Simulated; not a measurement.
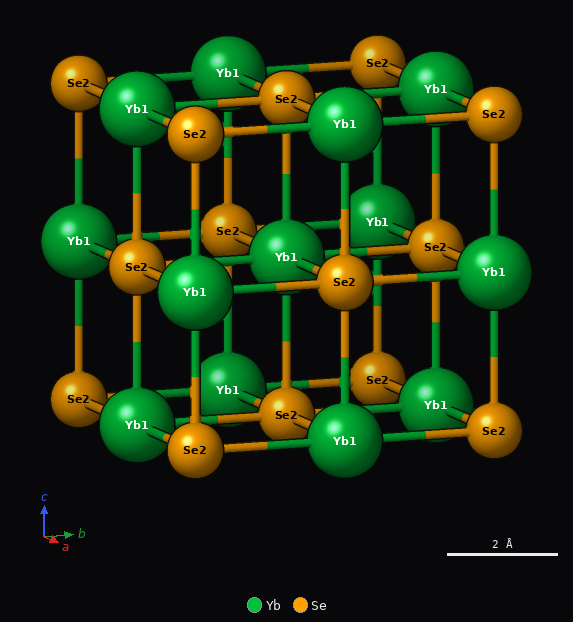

**Figure 1.** The structure as given in the input (ball-and-stick view of the cell 4 times as large as that of the calculation, set on its symmetry axes, seen slightly off an axis; atoms are numbered from 1 in the order of the input). An atom can appear more than once, as a periodic image.

## Single-point calculation, with input and output: YbSe

The run: single-point calculation of YbSe (Fm-3m, 2 atoms in the cell). Method and program: DFT, PBE, plane waves, PAW, no spin polarisation.

The structure was built on a prototype by a generator; it need not be a known phase. Figures and captions count atoms from 1; the log counts them from 0 in places.

**What the program printed**
```
Engine: dft, x86_64-unknown-linux-gnu
Pseudopotentials: kind: paw
Pseudopotential: Yb, paw, valence charge 24, recommended cutoff 420 eV (normal), Yb.paw
Pseudopotential: Se, paw, valence charge 16, recommended cutoff 420 eV (normal), Se.paw
Functional definition: PBE
  parameter kappa = 0.804
  parameter beta = 0.06672455060314922
  exchange = pbe_x(kappa = kappa, mu = beta*pi^2/3)
  correlation = pbe_c(beta = beta)
Crystal: 2 atoms, lattice volume = 50.488 Å³
Basis set: ecut = 420 eV, 965 PW (Γ), exchange–correlation on 60×60×60 points (8 copies of the dense FFT grid, shifted against one another)
Bands: 24, of which v1, the nominal top of the filled ones, is band 20 counted from 1 (19 counted from 0)
Symmetry: 48 space group operations
Space group: Fm-3m (ITA 225), of the structure as read, at distance tolerance 3.7e-5 Å
k-points: 10 of 125
Non-local potential: Yb, projectors of the file, l = 0: 3, l = 1: 2, l = 2: 2, l = 3: 3
Non-local potential: Se, projectors of the file, l = 0: 2, l = 1: 2, l = 2: 3, l = 3: 1
PAW form: soft (Blöchl's): semilocal exchange-correlation on the pseudo side does not see the compensation charge
PAW one-centre angular grid: Yb, 590 points (default); XC on 64 Gauss nodes
PAW one-centre angular grid: Se, 590 points (default); XC on 64 Gauss nodes
Initial density: superposition of atomic densities (neutral atoms: chi_scale 0, normalization atom), corrected by the library's trained network
Initial wavefunctions: pseudopotential atomic-orbital guess
Functional: x = pbe(κ = 0.804, μ = 0.2195149727645171), c = pbe(β = 0.06672455060314922)
SCF iter   1: F=—  HF=-19267.968039 eV  |F-HF|=—  |Δ(HF+E_count)|=         —  Δρ=3.64e-3  dr2=6.44e-3  ethr=1.77e-3  ⟨swp⟩=5.2  Hψ=1009  notcnv=0
preconditioner: auto → LDOS  [insulator: Δε(μ)=0.136 eV  Ē_g=10.442 eV  σ=0.050 eV  W_gap=0.84  n_scr=14 (ndim 8)  ℏωp=27.7 eV  f_vac=0.012  D(μ)=2.36/eV (n_scr^D=14)  ε∞_Penn≈8.0  β→1.0]
SCF iter   2: F=—  HF=-19267.966804 eV  |F-HF|=—  |Δ(HF+E_count)|=   1.23e-3  Δρ=7.11e-3  dr2=2.01e-2  ethr=1.61e-5  ⟨swp⟩=2.9  Hψ=762  notcnv=0
preconditioner: auto → none  [insulator: Δε(μ)=0.123 eV  Ē_g=10.334 eV  σ=0.050 eV  W_gap=0.83  n_scr=14 (ndim 8)  ℏωp=27.7 eV  f_vac=0.008  D(μ)=2.33/eV (n_scr^D=14)  ε∞_Penn≈8.2  β→0.5]
SCF iter   3: F=—  HF=-19267.959876 eV  |F-HF|=—  |Δ(HF+E_count)|=   6.93e-3  Δρ=6.34e-4  dr2=1.47e-4  ethr=1.61e-5  ⟨swp⟩=2.2  Hψ=479  notcnv=0
SCF iter   4: F=—  HF=-19267.959400 eV  |F-HF|=—  |Δ(HF+E_count)|=   4.76e-4  Δρ=2.75e-4  dr2=2.49e-5  ethr=3.68e-7  ⟨swp⟩=2.3  Hψ=516  notcnv=0
SCF iter   5: F=—  HF=-19267.959371 eV  |F-HF|=—  |Δ(HF+E_count)|=   2.96e-5  Δρ=1.08e-4  dr2=4.52e-6  ethr=6.23e-8  ⟨swp⟩=2.0  Hψ=363  notcnv=0
SCF iter   6: F=—  HF=-19267.959368 eV  |F-HF|=—  |Δ(HF+E_count)|=   2.24e-6  Δρ=2.24e-5  dr2=2.04e-7  ethr=1.13e-8  ⟨swp⟩=2.4  Hψ=383  notcnv=0
SCF iter   7: F=-19267.959368 eV  HF=-19267.959368 eV  |F-HF|=7.35e-9  |Δ(HF+E_count)|=   1.16e-7  Δρ=3.59e-6  dr2=4.79e-9  ethr=2.50e-10  ⟨swp⟩=11.4  Hψ=2006  notcnv=0
SCF 1 converged in 7 iterations: F = -19267.959368 eV  dr2 = 4.79e-9
  greatest PAW one-centre occupation: 1.000 electrons in one spin orbital (limit 2), on the Se atom at site 1 (counted from 0), in its partial waves of l = 2
```

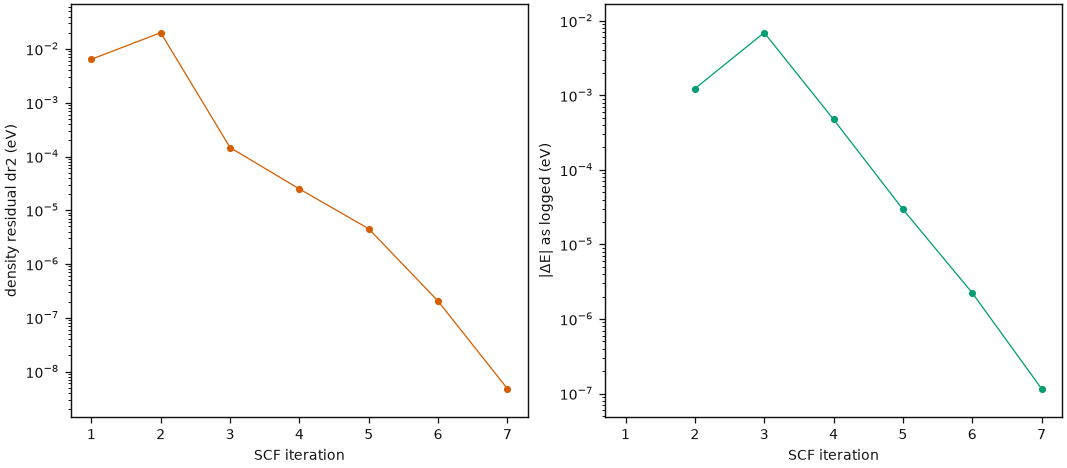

**Figure 2.** Convergence of the self-consistent field: density residual dr2 and size of the energy change against the SCF iteration. The residual comes down, with one marked jump up, by a factor of about 3, at step 2.

```
SCF converged after 7 iterations
Free energy (F): -19267.959368 eV
Harris-Foulkes:  -19267.959368 eV  (|F-HF|=7.35e-9)
Internal energy: -19267.956433 eV  (E = F + TS)
E sigma→0 (E₀):  -19267.957900 eV
Entropy (-TS):   -0.002936 eV (-1.468 meV/atom)
Fermi energy:    12.506306 eV
--- Per-component energies (eV) ---
  E_band       = -279.190745
  E_kinetic    = 475.948637
  E_local      = -8169.131347  (includes V_loc(G=0)·N_el)
  E_nonlocal   = -45.585136
  E_hartree    = 3713.935978
  E_xc         = -269.606050
  E_vxc        = -304.382714  (∫ρ·V_xc dr)
  E_paw        = -9265.298578  (= ΣΔE_a)
  E_vpaw       = 336.094480  (= ΣTr[D̂ρ^β])
  E_aug_tail   = -0.000586  (compensation charges beyond the density's cutoff)
  E_ewald      = -5708.219350
  E_smearing   = -0.002936  (= −TS)
  E_closure    = 0.000000  (closes the sum)
  Σ components = -19267.959368   (vs F -19267.959368, Δ=0.00e0)
--- Forces (eV/Å), atoms counted from 1 ---
  atom   1  Yb     0.00000000    -0.00000000    -0.00000000
  atom   2  Se    -0.00000000     0.00000000    -0.00000000
  max |Σ_I F_I| component: 1.03e-28 eV/Å
--- Stress (GPa, compression-positive) ---
       -0.502363       0.000000      -0.000000
       -0.000000      -0.502363       0.000000
       -0.000000       0.000000      -0.502363
  P = ⅓ Tr σ = -0.5024 GPa (-5.024 kbar)
--- Band table (eV; the first three rows and the last of 10) ---
  k-point 0: bands = ["-38.9583", "-35.5319", "-35.5319", "-35.5248", "-35.5248", "-35.5248", "-11.3428", "-11.3428", "-11.3428", "-1.5976", "10.1937", "10.1937", "10.1937", "12.2649", "12.3459", "12.3459", "12.3459", "12.6012", "12.6012", "12.6012", "13.3635", "14.2534", "14.2534", "14.2534"]
  k-point 1: bands = ["-38.9571", "-35.5319", "-35.5319", "-35.5247", "-35.5247", "-35.5247", "-11.4016", "-11.3468", "-11.3468", "-1.3084", "8.6024", "9.6911", "9.6911", "12.2562", "12.3119", "12.3119", "12.3469", "12.3777", "12.4107", "12.4107", "14.1178", "14.9518", "14.9518", "15.7560"]
  k-point 2: bands = ["-38.9551", "-35.5319", "-35.5319", "-35.5247", "-35.5247", "-35.5247", "-11.4937", "-11.3532", "-11.3532", "-0.7852", "6.9564", "9.0666", "9.0666", "12.2262", "12.2717", "12.2717", "12.3139", "12.3139", "12.3438", "12.3485", "14.9005", "16.5474", "16.5474", "17.1428"]
  k-point 9: bands = ["-38.9541", "-35.5318", "-35.5315", "-35.5247", "-35.5246", "-35.5246", "-11.4520", "-11.4126", "-11.3833", "-0.8184", "7.8154", "8.7546", "8.8524", "12.2524", "12.2654", "12.2933", "12.2949", "12.3107", "12.3484", "12.3655", "14.4529", "15.8092", "16.2686", "17.8860"]
```

**File rho_z.tsv**
```
# z_ang	rho[e/angstrom^3]
# format = dft-planar-average/11
# lattice	0.000000000	2.933499761	2.933499761
# lattice	2.933499761	0.000000000	2.933499761
# lattice	2.933499761	2.933499761	0.000000000
# sites	2
# site	70	2.933499761	2.933499761	2.933499761
# site	34	0.000000000	0.000000000	0.000000000
0.000000	1.349258e0
0.138287	1.235077e0
0.276573	9.638871e-1
0.414860	6.760379e-1
0.553146	4.628059e-1
0.691433	3.371622e-1
0.829719	2.763678e-1
0.968006	2.605537e-1
1.106292	2.843536e-1
1.244579	3.586104e-1
1.382865	5.071830e-1
1.521152	7.492849e-1
1.659438	1.074076e0
1.797725	1.423369e0
1.936011	1.698704e0
2.074298	1.803822e0
2.212584	1.698704e0
2.350871	1.423369e0
2.489157	1.074076e0
2.627444	7.492849e-1
2.765730	5.071830e-1
2.904017	3.586104e-1
3.042303	2.843536e-1
3.180590	2.605537e-1
3.318876	2.763678e-1
3.457163	3.371622e-1
3.595449	4.628059e-1
3.733736	6.760379e-1
3.872022	9.638871e-1
4.010309	1.235077e0
```

**File v_z.tsv**
```
# z_ang	v_es[eV]	v_tot[eV]
# format = dft-planar-average/11
# xc	pbe
# density_cutoff_ev	1680
# datasets	Yb=:simpson_from_first_knot:soft	Se=:simpson_from_first_knot:soft
# lattice	0.000000000	2.933499761	2.933499761
# lattice	2.933499761	0.000000000	2.933499761
# lattice	2.933499761	2.933499761	0.000000000
# sites	2
# site	70	2.933499761	2.933499761	2.933499761
# site	34	0.000000000	0.000000000	0.000000000
0.000000	9.402883e0	-9.555321e-1
0.138287	9.377877e0	-9.221277e-1
0.276573	9.307332e0	-8.298639e-1
0.414860	9.200195e0	-7.141722e-1
0.553146	9.084045e0	-6.054094e-1
0.691433	8.990586e0	-5.206954e-1
0.829719	8.895196e0	-5.220417e-1
0.968006	8.730453e0	-6.789108e-1
1.106292	8.378909e0	-1.089314e0
1.244579	7.709671e0	-1.877418e0
1.382865	6.745426e0	-3.001095e0
1.521152	5.661175e0	-4.246657e0
1.659438	4.613036e0	-5.430695e0
1.797725	3.735719e0	-6.406628e0
1.936011	3.153017e0	-7.048598e0
2.074298	2.948790e0	-7.273009e0
2.212584	3.153017e0	-7.048598e0
2.350871	3.735719e0	-6.406628e0
2.489157	4.613036e0	-5.430695e0
2.627444	5.661175e0	-4.246657e0
2.765730	6.745426e0	-3.001095e0
2.904017	7.709671e0	-1.877418e0
3.042303	8.378909e0	-1.089314e0
3.180590	8.730453e0	-6.789108e-1
3.318876	8.895196e0	-5.220417e-1
3.457163	8.990586e0	-5.206954e-1
3.595449	9.084045e0	-6.054094e-1
3.733736	9.200195e0	-7.141722e-1
3.872022	9.307332e0	-8.298639e-1
4.010309	9.377877e0	-9.221277e-1
```

This output came from the following input.

**Input file**
```yaml
crystal:
  lattice:
    - [0.0, 2.933499761, 2.933499761]
    - [2.933499761, 0.0, 2.933499761]
    - [2.933499761, 2.933499761, 0.0]
  atoms:
    - { symbol: Yb, position: [0.5, 0.5, 0.5] }
    - { symbol: Se, position: [0.0, 0.0, 0.0] }
basis:
  ecutwfc: 420
  ecutrho_ratio: 4
kpoints:
  mp_grid: { grid: [5, 5, 5] }
hamiltonian:
  xc: pbe
scf:
  occupations: { method: gaussian, width: 0.05 }
output:
  forces: true
  stress: true
  write_density: true
  write_potential: true
  elf: true
  volumetric_format: npy
```

Command:
```bash
dft run input.yaml --threads 4 --pin off --max-ram 9216MiB --backend cpu --events-out ev --progress --plain --runs-dir out
```

**Results in brief**

```json
{"quantity": "outcome", "value": "converged"}
{"quantity": "space group (tolerance 0.01 Å)", "value": "Fm-3m (225)"}
{"quantity": "electrons treated", "value": "40"}
{"quantity": "free energy", "value": "−19267.9594 eV"}
{"quantity": "Fermi energy", "value": "12.506 eV"}
{"quantity": "pressure", "value": "−0.50 GPa"}
{"quantity": "largest force (length of the vector)", "value": "under 0.001 eV/Å"}
{"quantity": "hardware", "value": "4 threads of AMD EPYC 7571, 12 GiB of memory available, shared host"}
{"quantity": "wall time", "value": "1.5 s (CPU time 4.1 s)"}
{"quantity": "peak memory", "value": "0.39 GiB"}
```

Settings chosen away from the usual ones: kpoints.mp_grid.grid = [5, 5, 5]. These settings are looser than, or depart from, a standard set-up, so the numbers are not reference values for this system.
